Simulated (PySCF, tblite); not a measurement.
**C₅H₁₀B₂F₂S: geometry, infrared bands and NMR shifts**

Aim: predict the infrared bands and NMR shifts of C₅H₁₀B₂F₂S (`B[C@@H]1[C@H](B(F)F)[C@]1(C)SC`).

Computed with tblite 0.8.0 and PySCF 2.14.0, with density-fitted response routines of our own, on a single molecule in the gas phase. Atoms are numbered from 0 throughout.

## Step 1: Starting geometry

20 atoms, charge 0, multiplicity 1; geometry from: force field or distance geometry start.

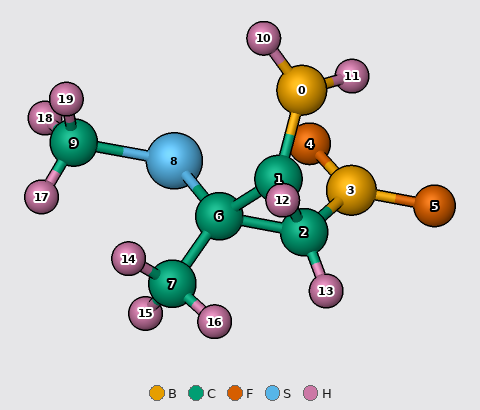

The starting geometry (boron amber, carbon teal, fluorine orange, sulfur blue, hydrogen pink), atoms numbered; sticks join atoms by distance.

## Step 2: Relaxing the molecule with GFN2-xTB

The job: settings as JSON, then the geometry in Å.

```
{"job": {"kind": "relax", "xc": "GFN2-xTB", "basis": "xTB"}, "charge": 0, "multiplicity": 1}
B     -1.344200     0.605300     1.760200
C     -0.908800     1.044700     0.298300
C     -1.353200     0.081300    -0.784000
B     -2.202400    -1.126400    -0.263900
F     -1.524000    -2.228700     0.385200
F     -3.622700    -1.154500    -0.569300
C      0.097800     0.218300    -0.455200
C      0.940300     0.943000    -1.495500
S      0.819800    -1.267800     0.289500
C      2.544100    -0.950700     0.692700
H     -0.703200     0.827800     2.709200
H     -2.227000    -0.202700     1.860200
H     -0.951200     2.118200     0.096800
H     -1.702600     0.556800    -1.738100
H      1.695000     1.541200    -0.951300
H      1.391500     0.164700    -2.123600
H      0.240400     1.592900    -2.067200
H      3.121800    -0.582500    -0.181500
H      3.009100    -1.917500     0.976900
H      2.674300    -0.252700     1.557600
```

Command:

```console
$ OMP_NUM_THREADS=1 python probes_run.py task.json out
```

One launch serves the whole session: the jobs run in the order shown.

Log:

```text
step      E/eV     max force
  0    -843.45833    3.807
  1    -843.96081    2.757
  2    -844.19466    3.283
  3    -844.31587    0.877
  4    -844.36564    0.643
  5    -844.40092    0.581
  6    -844.41374    0.470
  7    -844.44238    0.459
  8    -844.46184    0.425
  9    -844.48239    0.353
 10    -844.49974    0.350
 11    -844.51897    0.307
 12    -844.53606    0.291
 13    -844.55211    0.335
 14    -844.56940    0.353
 15    -844.58939    0.323
 16    -844.60803    0.256
 17    -844.62175    0.262
 18    -844.63233    0.223
 19    -844.64085    0.182
 20    -844.64791    0.180
 21    -844.65413    0.205
 22    -844.65963    0.208
 23    -844.66498    0.178
 24    -844.67039    0.205
 25    -844.67510    0.178
 26    -844.67879    0.170
 27    -844.68191    0.161
 28    -844.68487    0.149
 29    -844.68793    0.199
 30    -844.69122    0.178
 31    -844.69502    0.183
 32    -844.69987    0.189
 33    -844.70583    0.182
 34    -844.71219    0.225
 35    -844.71873    0.191
 36    -844.72611    0.267
 37    -844.73440    0.233
 38    -844.74303    0.212
 39    -844.75131    0.226
 40    -844.75901    0.252
 41    -844.75524    0.472
 42    -844.77265    0.288
 43    -844.77942    0.238
 44    -844.79560    0.259
 45    -844.80024    0.167
 46    -844.80497    0.159
 47    -844.81285    0.139
 48    -844.81558    0.187
 49    -844.82095    0.141
 50    -844.82435    0.179
 51    -844.82780    0.153
 52    -844.83084    0.132
 53    -844.83358    0.112
 54    -844.83523    0.112
 55    -844.83658    0.088
 56    -844.83766    0.089
 57    -844.83894    0.082
 58    -844.84022    0.078
 59    -844.84197    0.081
 60    -844.84393    0.089
 61    -844.84604    0.116
 62    -844.84740    0.113
 63    -844.84881    0.135
 64    -844.84996    0.103
 65    -844.85285    0.076
 66    -844.85403    0.097
 67    -844.85569    0.082
 68    -844.85684    0.088
 69    -844.85840    0.081
 70    -844.85988    0.090
 71    -844.86126    0.094
 72    -844.86237    0.064
 73    -844.86330    0.065
 74    -844.86411    0.059
 75    -844.86487    0.077
 76    -844.86554    0.067
 77    -844.86608    0.046
 78    -844.86644    0.044
 79    -844.86671    0.040
 80    -844.86701    0.050
 81    -844.86740    0.051
 82    -844.86786    0.053
 83    -844.86831    0.063
 84    -844.86876    0.059
 85    -844.86930    0.052
 86    -844.87002    0.066
 87    -844.87082    0.071
 88    -844.87148    0.057
 89    -844.87195    0.050
 90    -844.87240    0.047
 91    -844.87293    0.050
 92    -844.87352    0.052
 93    -844.87401    0.049
 94    -844.87439    0.044
 95    -844.87475    0.046
 96    -844.87515    0.053
 97    -844.87551    0.050
 98    -844.87579    0.044
 99    -844.87603    0.034
100    -844.87627    0.039
101    -844.87648    0.041
102    -844.87667    0.037
103    -844.87685    0.030
104    -844.87706    0.037
105    -844.87733    0.042
106    -844.87765    0.047
107    -844.87804    0.055
108    -844.87851    0.055
109    -844.87904    0.051
110    -844.87951    0.054
111    -844.87988    0.080
112    -844.88022    0.048
113    -844.88053    0.040
114    -844.88080    0.028
115    -844.88094    0.024
116    -844.88110    0.028
117    -844.88121    0.030
118    -844.88134    0.025
119    -844.88147    0.028
120    -844.88163    0.030
121    -844.88183    0.029
122    -844.88205    0.034
123    -844.88233    0.044
124    -844.88269    0.057
125    -844.88316    0.061
126    -844.88368    0.049
127    -844.88413    0.051
128    -844.88445    0.036
129    -844.88463    0.038
130    -844.88478    0.022
131    -844.88493    0.024
132    -844.88502    0.019
133    -844.88507    0.019
134    -844.88511    0.017
135    -844.88517    0.014
136    -844.88523    0.016
137    -844.88530    0.017
138    -844.88538    0.021
139    -844.88546    0.019
140    -844.88553    0.015
141    -844.88559    0.016
142    -844.88564    0.013
143    -844.88570    0.013
144    -844.88575    0.015
145    -844.88582    0.023
146    -844.88591    0.030
147    -844.88602    0.031
148    -844.88615    0.022
149    -844.88628    0.019
150    -844.88637    0.017
151    -844.88645    0.022
152    -844.88652    0.021
153    -844.88657    0.012
154    -844.88660    0.012
155    -844.88663    0.010
156    -844.88665    0.013
157    -844.88668    0.012
158    -844.88671    0.010
```

Step by step: (not every step is listed)

| step | energy from step 0 (eV) | largest force (eV/Å) |
| --- | --- | --- |
| 0 | 0.0000 | 3.8074 |
| 1 | -0.5025 | 2.7567 |
| 2 | -0.7363 | 3.2826 |
| 3 | -0.8575 | 0.8765 |
| 4 | -0.9073 | 0.6430 |
| 5 | -0.9426 | 0.5810 |
| 6 | -0.9554 | 0.4699 |
| 7 | -0.9840 | 0.4593 |
| 8 | -1.0035 | 0.4246 |
| 22 | -1.2013 | 0.2079 |
| 36 | -1.2678 | 0.2673 |
| 50 | -1.3660 | 0.1791 |
| 64 | -1.3916 | 0.1033 |
| 78 | -1.4081 | 0.0443 |
| 92 | -1.4152 | 0.0522 |
| 106 | -1.4193 | 0.0466 |
| 120 | -1.4233 | 0.0297 |
| 134 | -1.4268 | 0.0166 |
| 148 | -1.4278 | 0.0216 |
| 153 | -1.4282 | 0.0123 |
| 154 | -1.4283 | 0.0120 |
| 155 | -1.4283 | 0.0099 |
| 156 | -1.4283 | 0.0128 |
| 157 | -1.4283 | 0.0120 |
| 158 | -1.4284 | 0.0098 |

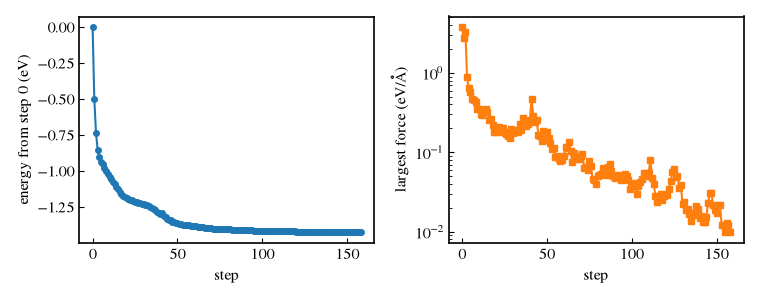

Energy and force, step by step.

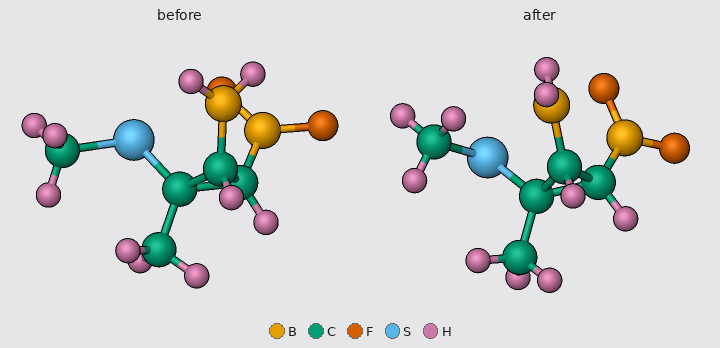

Before and after, at one scale.

Close pairs (by a distance rule), those that changed most:

| bond | before (Å) | after (Å) | change (Å) |
| --- | --- | --- | --- |
| B3–F4 | 1.448 | 1.314 | -0.134 |
| B3–F5 | 1.453 | 1.325 | -0.128 |
| B0–C1 | 1.587 | 1.545 | -0.042 |
| B0–H11 | 1.201 | 1.166 | -0.035 |
| C2–H13 | 1.122 | 1.088 | -0.034 |
| C1–C2 | 1.516 | 1.549 | +0.033 |
| C9–H19 | 1.119 | 1.089 | -0.030 |
| C9–H18 | 1.110 | 1.085 | -0.025 |

The final coordinates are the input of the step that follows.

## Step 3: Vibrational analysis with GFN2-xTB

The job: settings as JSON, then the geometry in Å.

```
{"job": {"kind": "ir", "xc": "GFN2-xTB", "basis": "xTB"}, "charge": 0, "multiplicity": 1}
B     -0.701749     0.441222     1.875720
C     -0.647179     0.858944     0.389344
C     -1.387704     0.081348    -0.726952
B     -2.302710    -1.143780    -0.452883
F     -2.131769    -2.080707     0.451848
F     -3.405426    -1.302465    -1.169486
C      0.114810     0.089010    -0.667241
C      0.869101     0.857725    -1.723747
S      0.957546    -1.442919    -0.207613
C      2.150931    -0.770223     0.983092
H     -0.593591     1.274073     2.691139
H     -0.836881    -0.673634     2.190124
H     -0.632034     1.928304     0.191516
H     -1.791746     0.725714    -1.504802
H      1.862850     1.119361    -1.363689
H      0.983096     0.242156    -2.614389
H      0.348136     1.773738    -1.995118
H      2.841979    -0.094373     0.487719
H      2.692034    -1.617768     1.389813
H      1.605158    -0.255049     1.772570
```

Log:

```text
mode    cm-1     km/mol
  1      33.8      0.03
  2      72.4      1.82
  3      90.7      0.33
  4     109.4      0.37
  5     143.0      0.69
  6     160.7      0.19
  7     174.3      1.68
  8     188.6      1.49
  9     224.7      0.05
 10     246.4      2.66
 11     303.4      0.69
 12     307.8      2.80
 13     355.5      9.51
 14     378.3      5.62
 15     450.6      9.88
 16     535.6      9.60
 17     568.5     67.62
 18     577.9      0.94
 19     728.9      9.29
 20     750.8      3.07
 21     776.5      7.37
 22     820.2     96.67
 23     865.8     60.65
 24     908.4     19.46
 25     941.8      2.29
 26     947.5     12.48
 27     973.9     14.32
 28    1008.4     28.97
 29    1051.5     45.61
 30    1088.3      7.32
 31    1101.4     13.06
 32    1132.9      7.37
 33    1197.5    218.23
 34    1213.5    154.51
 35    1258.6     66.44
 36    1309.7    273.72
 37    1312.9      5.56
 38    1324.6    132.03
 39    1403.8    183.00
 40    1407.0      7.32
 41    1444.0      7.48
 42    1447.6      3.16
 43    1477.3      4.13
 44    1486.0      3.45
 45    2642.2    115.70
 46    2701.3     83.44
 47    2983.5     19.30
 48    2998.4     23.36
 49    3010.1     27.29
 50    3019.5     21.35
 51    3024.5     36.69
 52    3025.9     18.56
 53    3031.8     10.51
 54    3064.9      3.21
```

Hardware: 1 thread of Arm Neoverse N1, shared host.

Which atoms move in the most intense modes:

| cm⁻¹ | km/mol | atoms |
| --- | --- | --- |
| 820 | 96.7 | H11 28 %, H10 22 %, B0 17 %, C6 12 % |
| 1198 | 218.2 | H10 22 %, B3 22 %, H11 17 %, H13 12 % |
| 1214 | 154.5 | B3 29 %, H10 15 %, B0 12 %, H11 12 % |
| 1310 | 273.7 | B3 56 %, H13 23 %, F4 14 % |
| 1325 | 132.0 | H12 37 %, C1 16 %, B3 15 %, C2 11 % |
| 1404 | 183.0 | C2 32 %, C6 30 %, C1 21 % |
| 2642 | 115.7 | H10 83 %, H11 11 % |
| 2701 | 83.4 | H11 81 %, B0 10 % |

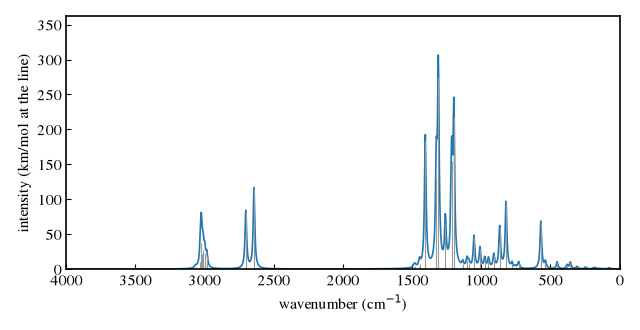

The infrared spectrum from these modes, unscaled. Lines are broadened to a width of 14 cm⁻¹ (Lorentzian).

## Step 4: Shielding tensors: PBE0/pcSseg-1

The job, as its differences from that of step 3:

```diff
@@ -1,2 +1,2 @@
-{"job": {"kind": "ir", "xc": "GFN2-xTB", "basis": "xTB"}, "charge": 0, "multiplicity": 1}
+{"job": {"kind": "nmr", "xc": "PBE0", "basis": "pcSseg-1"}, "charge": 0, "multiplicity": 1}
 B     -0.701749     0.441222     1.875720
```

Method: GIAO PBE0/pcSseg-1 NMR shielding, non-relativistic, gas phase.

Log:

```text
coarse grid: 17600 points
cycle   1  E = -843.3561718467  dE =  1.199e+00  |g| = 6.689e-01  |ddm| = 4.050e+00
cycle   2  E = -843.3167194125  dE =  3.945e-02  |g| = 8.926e-01  |ddm| = 9.704e-01
cycle   3  E = -843.4391108462  dE = -1.224e-01  |g| = 7.490e-02  |ddm| = 5.145e-01
cycle   4  E = -843.4401663415  dE = -1.055e-03  |g| = 3.335e-02  |ddm| = 1.093e-01
cycle   5  E = -843.4404152221  dE = -2.489e-04  |g| = 9.650e-03  |ddm| = 4.507e-02
cycle   6  E = -843.4404375551  dE = -2.233e-05  |g| = 3.151e-03  |ddm| = 1.430e-02
cycle   7  E = -843.4404397072  dE = -2.152e-06  |g| = 7.438e-04  |ddm| = 3.420e-03
final grid: 167136 points
cycle   8  E = -843.5098556420  dE = -9.281e-05  |g| = 9.643e-03  |ddm| = 5.074e-02
cycle   9  E = -843.5098432626  dE =  1.238e-05  |g| = 1.191e-02  |ddm| = 2.074e-02
cycle  10  E = -843.5098783934  dE = -3.513e-05  |g| = 1.396e-03  |ddm| = 1.307e-02
cycle  11  E = -843.5098788456  dE = -4.522e-07  |g| = 4.051e-04  |ddm| = 2.014e-03
cycle  12  E = -843.5098788806  dE = -3.502e-08  |g| = 1.214e-04  |ddm| = 4.530e-04
cycle  13  E = -843.5098788842  dE = -3.654e-09  |g| = 3.291e-05  |ddm| = 1.791e-04
cycle  14  E = -843.5098788845  dE = -2.565e-10  |g| = 7.976e-06  |ddm| = 3.963e-05
converged SCF energy = -843.5098788845

GIAO shielding tensors (ppm)
atom      isotropic    diamagn.    paramagn.     s11        s22        s33       span
  0 B       12.434     194.350    -181.915    -58.186    -36.830    132.318    190.504
  1 C      146.931     254.892    -107.961     91.307    166.897    182.589     91.282
  2 C      154.985     258.439    -103.454    131.112    156.552    177.290     46.178
  3 B       72.718     192.441    -119.724     45.985     80.205     91.964     45.979
  4 F      235.790     469.887    -234.098     70.809    271.032    365.528    294.718
  5 F      232.672     466.011    -233.339     54.902    293.003    350.110    295.209
  6 C      128.186     252.368    -124.182     90.825    130.616    163.116     72.292
  7 C      154.146     245.446     -91.300    117.321    158.138    186.978     69.658
  8 S      482.530    1058.280    -575.750    355.860    394.797    696.934    341.074
  9 C      157.509     252.635     -95.125    129.090    162.392    181.046     51.957
 10 H       23.568      30.419      -6.851     17.024     25.764     27.917     10.893
 11 H       24.240      30.907      -6.667     14.915     27.700     30.106     15.190
 12 H       29.922      34.226      -4.304     24.253     27.362     38.151     13.898
 13 H       30.424      33.633      -3.208     23.597     28.895     38.780     15.183
 14 H       29.443      30.733      -1.291     24.645     28.228     35.456     10.810
 15 H       29.519      29.659      -0.140     25.432     26.937     36.189     10.757
 16 H       30.978      31.004      -0.026     25.814     28.318     38.801     12.988
 17 H       29.067      31.134      -2.066     23.788     27.170     36.244     12.456
 18 H       29.495      29.419       0.076     24.522     25.896     38.067     13.546
 19 H       31.321      32.347      -1.026     26.568     30.874     36.520      9.952
```

Wall time 1.8 min (1 thread of Arm Neoverse N1, shared host); peak memory 1 GiB.

Shifts follow as δ = σ(reference) − σ, with reference shieldings (ppm) from runs at the same level and on the same kind of geometry: 1H TMS 31.72, 13C TMS 186.9, 19F CFCl3 170.9, 11B BF3·OEt2 100.1, 33S CS2 504. The references are single molecules in the gas phase, so shifts against H2O, NH3, PH3, H3PO4 or CFCl3 are not on the usual liquid scales and can be off by tens of ppm. Atoms listed in one row are averaged.

| atoms | environment | σ (ppm) | δ (ppm) | δ scaled to CDCl3 |
| --- | --- | --- | --- | --- |
| C6 | three-membered-ring carbon | 128.2 | 58.7 | 51.0 |
| C1 | three-membered-ring carbon | 146.9 | 40.0 | 37.1 |
| C7 | methyl carbon | 154.1 | 32.8 | 30.1 |
| C2 | three-membered-ring carbon | 155.0 | 31.9 | 29.3 |
| C9 | methyl carbon bonded to S | 157.5 | 29.4 | 22.4 |
| H10, H11 | hydrogen on a boron bonded to C | 23.90 | 7.81 | – |
| H12 | hydrogen on a three-membered-ring carbon | 29.92 | 1.79 | 1.80 |
| H17, H18, H19 | hydrogen on a methyl carbon bonded to S | 29.96 | 1.76 | 1.76 |
| H14, H15, H16 | hydrogen on a methyl carbon | 29.98 | 1.74 | 1.74 |
| H13 | hydrogen on a three-membered-ring carbon | 30.42 | 1.29 | 1.32 |
| B0 | boron bonded to C, 2 H | 12.4 | 87.6 | – |
| B3 | boron bonded to C, 2 F | 72.7 | 27.4 | – |
| F4, F5 | fluorine bonded to B | 234.2 | -63.3 | – |
| S8 | sulfide sulfur | 483 | 21 | – |

The scaled column applies a straight-line fit of computed shieldings to shifts measured in CDCl3, with any fitted terms for Cl, Br or S neighbours, and one for carbons that bear F (root-mean-square error 0.16 ppm for H, 1.9 ppm for C).

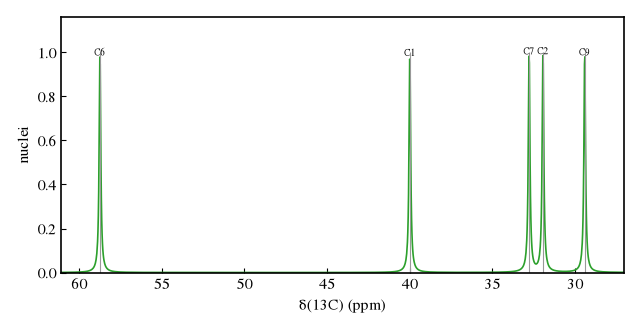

13C lines at the computed shifts, without couplings. Lines are broadened to a width of 0.12 ppm (Lorentzian).

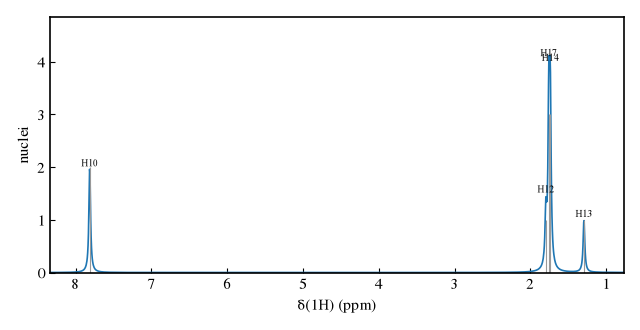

1H lines at the computed shifts, without couplings. Lines are broadened to a width of 0.03 ppm (Lorentzian).

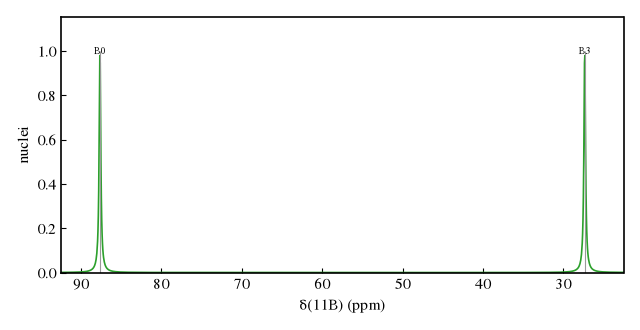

11B lines at the computed shifts, without couplings. Lines are broadened to a width of 0.24 ppm (Lorentzian).

Charges from the same density, by scheme (e):

| atoms | Mulliken | IAO | Hirshfeld | ESP fit |
| --- | --- | --- | --- | --- |
| B0 | 0.13 | 0.01 | 0.13 | 0.32 |
| C1 | -0.30 | -0.25 | -0.11 | -0.18 |
| C2 | -0.32 | -0.30 | -0.11 | -0.44 |
| B3 | 0.80 | 0.72 | 0.31 | 0.84 |
| F4, F5 | -0.28 | -0.31 | -0.14 | -0.33 |
| C6 | -0.51 | -0.02 | 0.02 | 0.42 |
| C7 | -0.07 | -0.41 | -0.12 | -0.73 |
| S8 | 0.04 | 0.10 | 0.02 | -0.24 |
| C9 | -0.37 | -0.49 | -0.11 | -0.27 |

IAO charges:

B0 0.01; C1 -0.25; C2 -0.30; B3 0.72; F4 -0.30; F5 -0.32; C6 -0.02; C7 -0.41; S8 0.10; C9 -0.49; H10 0.01; H11 0.03; H12 0.15; H13 0.17; H14 0.15; H15 0.16; H16 0.14; H17 0.15; H18 0.17; H19 0.15

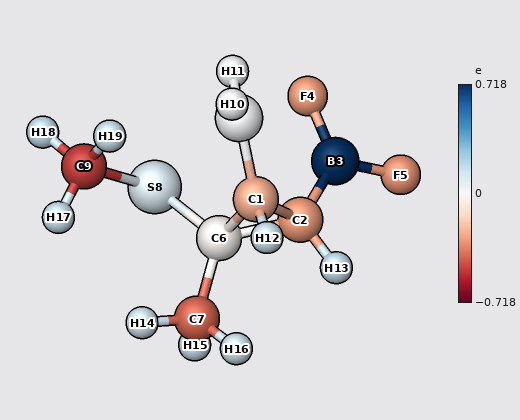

IAO charges, as colours on the atoms.

Mayer bond orders: B0–C1 1.01, C1–C2 0.85, C2–B3 0.96, B3–F4 1.12, B3–F5 1.12, C2–C6 0.89, C6–C7 1.03, C6–S8 1.08, S8–C9 1.00, C6–C1 0.83.

Ring of atoms C1, C2, C6: NICS(0) -43.0, NICS(1) -6.7, NICS(1)zz -21.6 ppm (means of both faces; NICS(1) differs between them: -7.8 and -5.6).

In rings of three or four atoms NICS is ruled by the nearby σ bonds, so it says little on aromaticity.

## Step 5: Outcome

| quantity | value |
| --- | --- |
| strongest single infrared mode (GFN2-xTB) | 1310 cm⁻¹, 274 km/mol |
| zero-point energy (GFN2-xTB) | 91.2 kcal/mol |
| 13C shifts against TMS (PBE0/pcSseg-1) | 58.7, 40.0, 32.8, 31.9, 29.4 ppm |
| 1H shifts against TMS (PBE0/pcSseg-1, means over atoms taken as alike) | 7.81, 1.79, 1.76, 1.74, 1.29 ppm |
| 11B shifts against BF3·OEt2 (PBE0/pcSseg-1) | 87.6, 27.4 ppm |
| 19F shifts against CFCl3 (PBE0/pcSseg-1, means over atoms taken as alike) | -63.3 ppm |
| 33S shifts against CS2 (PBE0/pcSseg-1) | 21 ppm |

Relaxing lowered the energy by 1.428 eV in 158 steps; the close pair that moved most is B3–F4, from 1.448 to 1.314 Å. All 54 modes are real, so the xTB geometry is a minimum. GFN2-xTB is a fitted tight-binding method: band positions and strengths are rough. Its intensities can rank the bands wrongly. At PBE0/pcSseg-1: Shielding is most anisotropic at S8 (span 341 ppm, paramagnetic term -576 ppm).
